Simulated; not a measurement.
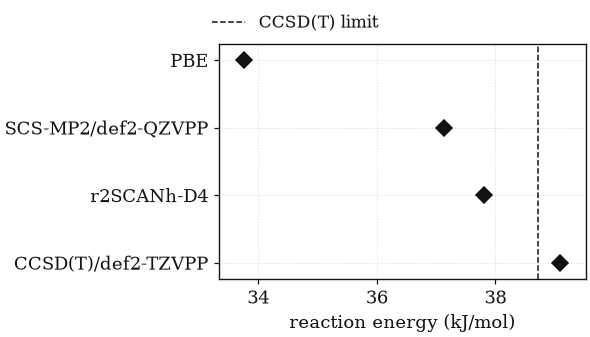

Electronic reaction energy of CH₆SeSi (C[Se][SiH3]) + PH₃ (P) → CH₅PSe (C[Se]P) + SiH₄ ([SiH4]) (SMILES in brackets) at several levels (functionals in def2-TZVPP unless a basis is named), isolated molecules at PBE0-D4 triple-zeta geometries, minima by their frequencies, no zero-point or thermal terms. The line is frozen-core CCSD(T) at the basis limit (MP2 extrapolated from triple and quadruple zeta, plus CCSD(T) less MP2 in a smaller set). No dispersion term is added to PBE. The distance of SCS-MP2/def2-QZVPP and CCSD(T)/def2-TZVPP to the limit includes basis error.

Q: What range do the values span, the line included?

A: From 33.8 kJ/mol (PBE) to 39.1 kJ/mol (CCSD(T)/def2-TZVPP).

Q: What do zero-point energy and temperature add?

A: Zero-point change −0.4 kJ/mol; at 298.15 K and 1 bar the CCSD(T) limit plus thermal terms gives an enthalpy of reaction of 37.9 and a free energy of 40.6 kJ/mol (harmonic PBE0-D4 modes, ideal gas).

Note: no scalar relativity up to krypton; outer-core shells are correlated without core-valence functions, which makes the correlated values less sure.
